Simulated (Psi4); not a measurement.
Geometry relaxation, with input and output: H₂ (part 1 of 2)

- system: H₂, SMILES [H][H]
- method: PBE/6-31G*, RKS (Psi4 1.11)

The geometry comes from this level: PBE0-D4/def2-TZVP.

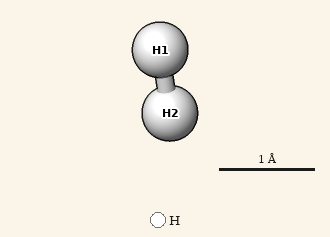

Fig. 1: The starting structure (ball-and-stick view, seen at an oblique angle; atoms are numbered from 1 in the order of the input). Bond lengths as drawn: H–H 0.75 Å.

**The input (job.in)**
```
memory 1.6 GB

molecule {
  0 1
  H      0.60338955    -0.18746083     0.31274967
  H     -0.60338955     0.18746083    -0.31274967
  units bohr
  symmetry c1
}

set {
  puream true
  scf_type pk
  dft_radial_points 75
  dft_spherical_points 302
  g_convergence gau_tight
  geom_maxiter 50
}

e_tot = opt('pbe/6-31G*')
print_variables()
```

Run on 1 thread of Intel Xeon @ 2.90GHz (Ice Lake), 64 GiB of memory available, shared host.

Command:
```bash
psi4 -n 1 job.in job.out
```

**Output**
```
Psi4 1.11 release

gradient() will perform analytic gradient computation.

   => Loading Basis Set <=

    Name: 6-31G*
    Role: ORBITAL
    Keyword: BASIS

         ---------------------------------------------------------
                                   SCF
                              RKS Reference
                        1 Threads,   1525 MiB Core
         ---------------------------------------------------------

  ==> Geometry <==

    Molecular point group: c1
    Full point group: D_inf_h

    Geometry (in Bohr), charge = 0, multiplicity = 1:

       Center              X                  Y                   Z               Mass
    ------------   -----------------  -----------------  -----------------  -----------------
         H            0.705005580062    -0.000000000000     0.000000000000     1.007825032230
         H           -0.705005580062     0.000000000000    -0.000000000000     1.007825032230

  Running in c1 symmetry.

  Rotational constants: A = ************  B =     60.08886  C =     60.08886 [cm^-1]
  Rotational constants: A = ************  B = 1801418.78914  C = 1801418.78914 [MHz]
  Nuclear repulsion =    0.709214244738328

  Charge       = 0
  Multiplicity = 1
  Electrons    = 2
  Nalpha       = 1
  Nbeta        = 1

  ==> Algorithm <==

  SCF Algorithm Type is PK.
  DIIS enabled.
  MOM disabled.
  Fractional occupation disabled.
  Guess Type is SAD.
  Energy threshold   = 1.00e-08
  Density threshold  = 1.00e-08
  Integral threshold = 1.00e-12

  ==> Primary Basis <==

  Basis Set: 6-31G*
    Blend: 6-31G*
    Number of shells: 4
    Number of basis functions: 4
    Number of Cartesian functions: 4
    Spherical Harmonics?: true
    Max angular momentum: 0

  ==> DFT Potential <==

   => LibXC <=

    Version 7.1.2

   => Composite Functional: PBE <=

    PBE GGA Exchange-Correlation Functional

    Deriv               =              1
    GGA                 =           TRUE
    Meta                =          FALSE

    Exchange Hybrid     =          FALSE
    MP2 Hybrid          =          FALSE

   => Exchange Functionals <=

    1.0000     XC_GGA_X_PBE

   => Correlation Functionals <=

    1.0000     XC_GGA_C_PBE

   => LibXC Density Thresholds  <==

    XC_GGA_C_PBE:  1.00E-12
    XC_GGA_X_PBE:  1.00E-15

   => Molecular Quadrature <=

    Radial Scheme          =       TREUTLER
    Pruning Scheme         =           NONE
    Nuclear Scheme         =       TREUTLER

    Blocking Scheme        =         OCTREE
    BS radius alpha        =              1
    Pruning alpha          =              1
    Radial Points          =             75
    Spherical Points       =            302
    Total Points           =          44640
    Total Blocks           =            396
    Max Points             =            256
    Max Functions          =              4
    Weights Tolerance      =       1.00E-15

  ==> Integral Setup <==

  Using in-core PK algorithm.
   Calculation information:
      Number of atoms:                   2
      Number of AO shells:               4
      Number of primitives:              8
      Number of atomic orbitals:         4
      Number of basis functions:         4

      Integral cutoff                 1.00e-12
      Number of threads:                 1

  Performing in-core PK
  Using 110 doubles for integral storage.
  We computed 55 shell quartets total.
  Whereas there are 55 unique shell quartets.

  ==> DiskJK: Disk-Based J/K Matrices <==

    J tasked:                  Yes
    K tasked:                   No
    wK tasked:                  No
    Memory [MiB]:             1138
    Schwarz Cutoff:          1E-12

  Cached 100.0% of DFT collocation blocks in 0.005 [GiB].

  Minimum eigenvalue in the overlap matrix is 9.7491283561E-02.
  Reciprocal condition number of the overlap matrix is 3.4409967823E-02.
    Using symmetric orthogonalization.

  ==> Pre-Iterations <==

  SCF Guess: Superposition of Atomic Densities via on-the-fly atomic UHF (no occupation information).

   -------------------------
    Irrep   Nso     Nmo
   -------------------------
     A          4       4
   -------------------------
    Total       4       4
   -------------------------

  ==> Iterations <==

                        Total Energy        Delta E     RMS |[F,P]|

   @RKS iter SAD:    -0.95759693508279   -9.57597e-01   0.00000e+00
   @RKS iter   1:    -1.15675708913316   -1.99160e-01   1.93859e-02 DIIS/ADIIS
   @RKS iter   2:    -1.16163420856424   -4.87712e-03   4.90866e-03 DIIS/ADIIS
   @RKS iter   3:    -1.16196449364893   -3.30285e-04   4.00548e-05 DIIS
   @RKS iter   4:    -1.16196451566814   -2.20192e-08   5.55891e-08 DIIS
   @RKS iter   5:    -1.16196451566819   -4.39648e-14   5.35360e-11 DIIS
  Energy and wave function converged.

  ==> Post-Iterations <==

   Electrons on quadrature grid:
      Ntotal   =    2.0000000054 ; deviation = 5.388e-09

    Orbital Energies [Eh]
    ---------------------

    Doubly Occupied:

       1A     -0.380046

    Virtual:

       2A      0.078134     3A      0.554759     4A      1.052367

    Final Occupation by Irrep:
              A
    DOCC [     1 ]
    NA   [     1 ]
    NB   [     1 ]

  @RKS Final Energy:    -1.16196451566819

   => Energetics <=

    Nuclear Repulsion Energy =              0.7092142447383283
    One-Electron Energy =                  -2.4889845815609242
    Two-Electron Energy =                   1.3065555888844456
    DFT Exchange-Correlation Energy =      -0.6887497677300379
    Empirical Dispersion Energy =           0.0000000000000000
    VV10 Nonlocal Energy =                  0.0000000000000000
    Total Energy =                         -1.1619645156681884

Computation Completed

Properties will be evaluated at   0.000000,   0.000000,   0.000000 [a0]

Properties computed using the SCF density matrix

 Multipole Moments:

 ------------------------------------------------------------------------------------
     Multipole            Electronic (a.u.)      Nuclear  (a.u.)        Total (a.u.)
 ------------------------------------------------------------------------------------

 L = 1.  Multiply by 2.5417464519 to convert [e a0] to [Debye]
 Dipole X            :          0.0000000            0.0000000            0.0000000
 Dipole Y            :         -0.0000000            0.0000000           -0.0000000
 Dipole Z            :          0.0000000            0.0000000            0.0000000
 Magnitude           :                                                    0.0000000

 ------------------------------------------------------------------------------------

	total time  =          0 seconds =       0.00 minutes

         ------------------------------------------------------------
                                   SCF GRAD
         ------------------------------------------------------------

  ==> Geometry <==

    Molecular point group: c1
    Full point group: D_inf_h

    Geometry (in Bohr), charge = 0, multiplicity = 1:

       Center              X                  Y                   Z               Mass
    ------------   -----------------  -----------------  -----------------  -----------------
         H            0.705005580062    -0.000000000000     0.000000000000     1.007825032230
         H           -0.705005580062     0.000000000000    -0.000000000000     1.007825032230

  Nuclear repulsion =    0.709214244738328

  ==> Basis Set <==

  Basis Set: 6-31G*
    Blend: 6-31G*
    Number of shells: 4
    Number of basis functions: 4
    Number of Cartesian functions: 4
    Spherical Harmonics?: true
    Max angular momentum: 0

  ==> DirectJKGrad: Integral-Direct SCF Gradients <==

    Gradient:                    1
    J tasked:                  Yes
    K tasked:                   No
    wK tasked:                  No
    Integrals threads:           1
    Schwarz Cutoff:          1E-12

   => Molecular Quadrature <=

    Radial Scheme          =       TREUTLER
    Pruning Scheme         =           NONE
    Nuclear Scheme         =       TREUTLER

    Blocking Scheme        =         OCTREE
    BS radius alpha        =              1
    Pruning alpha          =              1
    Radial Points          =             75
    Spherical Points       =            302
    Total Points           =          44640
    Total Blocks           =            396
    Max Points             =            256
    Max Functions          =              4
    Weights Tolerance      =       1.00E-15

  -Total Gradient:
     Atom            X                  Y                   Z
    ------   -----------------  -----------------  -----------------
       1       -0.002989681815    -0.000000000000     0.000000000000
       2        0.002989681815    -0.000000000000    -0.000000000000

	total time  =          0 seconds =       0.00 minutes

    			-----------------------------------------

    			 OPTKING 3.0: for geometry optimizations

    			        with contributions from

    			-----------------------------------------

	                            ===> Fragment 1 <==

	 Z (Atomic Numbers)          Masses                          Geom
	       1.000000             1.007825          0.70500558 -0.00000000  0.00000000
	       1.000000             1.007825         -0.70500558  0.00000000 -0.00000000

	 - Coordinate -           - BOHR/RAD -       - ANG/DEG -
	 R(1,2)           =         1.410011           0.746146

	        --- Internal Coordinate Step in ANG or DEG, aJ/ANG or AJ/DEG ---
	-------------------------------------------------------------------------------
	           Coordinate      Previous         Force          Change          New
	           ----------      --------        ------          ------        ------
	               R(1,2)       0.74615        0.02463        0.00413       0.75027
	-------------------------------------------------------------------------------

	                                 ==> Convergence Check <==

	Measures of convergence in internal coordinates in au.

	Criteria marked as inactive (o), active & met (*), and active & unmet ( ).

	----------------------------------------------------------------------------------------------~
	   Step    Total Energy     Delta E     Max Force     RMS Force      Max Disp      RMS Disp   ~
	----------------------------------------------------------------------------------------------~
	  Convergence Criteria              o    1.50e-05 *    1.00e-05 *    6.00e-05 *    4.00e-05 *~
	----------------------------------------------------------------------------------------------~
	     1      -1.16196452   -1.16e+00 o    2.99e-03      2.99e-03      7.80e-03      7.80e-03    ~
	----------------------------------------------------------------------------------------------

Next Geometry in Ang
	Fragment 1 (Ang)

	    H   0.3751370109  -0.0000000000   0.0000000000
	    H  -0.3751370109   0.0000000000  -0.0000000000

    Structure for next step:
    Molecular point group: c1
    Full point group: D_inf_h

    Geometry (in Bohr), charge = 0, multiplicity = 1:

    H            0.708906210055    -0.000000000000     0.000000000000
    H           -0.708906210055     0.000000000000    -0.000000000000

gradient() will perform analytic gradient computation.

  ==> Geometry <==

    Molecular point group: c1
    Full point group: D_inf_h

    Geometry (in Bohr), charge = 0, multiplicity = 1:

       Center              X                  Y                   Z               Mass
    ------------   -----------------  -----------------  -----------------  -----------------
         H            0.708906210055    -0.000000000000     0.000000000000     1.007825032230
         H           -0.708906210055     0.000000000000    -0.000000000000     1.007825032230

  Running in c1 symmetry.

  Rotational constants: A = ************  B =     59.42943  C =     59.42943 [cm^-1]
  Rotational constants: A = ************  B = 1781649.35684  C = 1781649.35684 [MHz]
  Nuclear repulsion =    0.705311919839832

  Charge       = 0
  Multiplicity = 1
  Electrons    = 2
  Nalpha       = 1
  Nbeta        = 1

  ==> Algorithm <==

  SCF Algorithm Type is PK.
  DIIS enabled.
  MOM disabled.
  Fractional occupation disabled.
  Guess Type is READ.
  Energy threshold   = 1.00e-08
  Density threshold  = 1.00e-08
  Integral threshold = 1.00e-12

   => Molecular Quadrature <=

    Radial Scheme          =       TREUTLER
    Pruning Scheme         =           NONE
    Nuclear Scheme         =       TREUTLER

    Blocking Scheme        =         OCTREE
    BS radius alpha        =              1
    Pruning alpha          =              1
    Radial Points          =             75
    Spherical Points       =            302
    Total Points           =          44640
    Total Blocks           =            394
    Max Points             =            256
    Max Functions          =              4
    Weights Tolerance      =       1.00E-15

   => Loading Basis Set <=

    Name: 6-31G*
    Role: ORBITAL
    Keyword: BASIS

  Reading orbitals from file scr/job.default.2325274.180.npy, no projection.

  ==> DiskJK: Disk-Based J/K Matrices <==

    J tasked:                  Yes
    K tasked:                   No
    wK tasked:                  No
    Memory [MiB]:             1138
    Schwarz Cutoff:          1E-12

  Cached 100.0% of DFT collocation blocks in 0.005 [GiB].

  Minimum eigenvalue in the overlap matrix is 9.8339678403E-02.
  Reciprocal condition number of the overlap matrix is 3.4756725395E-02.
    Using symmetric orthogonalization.

  ==> Pre-Iterations <==

  SCF Guess: Orbitals guess was supplied from a previous computation.

   -------------------------------------------------------
    Irrep   Nso     Nmo     Nalpha   Nbeta   Ndocc  Nsocc
   -------------------------------------------------------
     A          4       4       1       1       1       0
   -------------------------------------------------------
    Total       4       4       1       1       1       0
   -------------------------------------------------------

  ==> Iterations <==

                        Total Energy        Delta E     RMS |[F,P]|
```

Timing: the Psi4 run behind this (2 atoms in its input, 3 SCF iterations) took 3.9 s of wall time on one thread of Intel Xeon Platinum 8375C (Ice Lake). The machine was shared, so the time is rough.
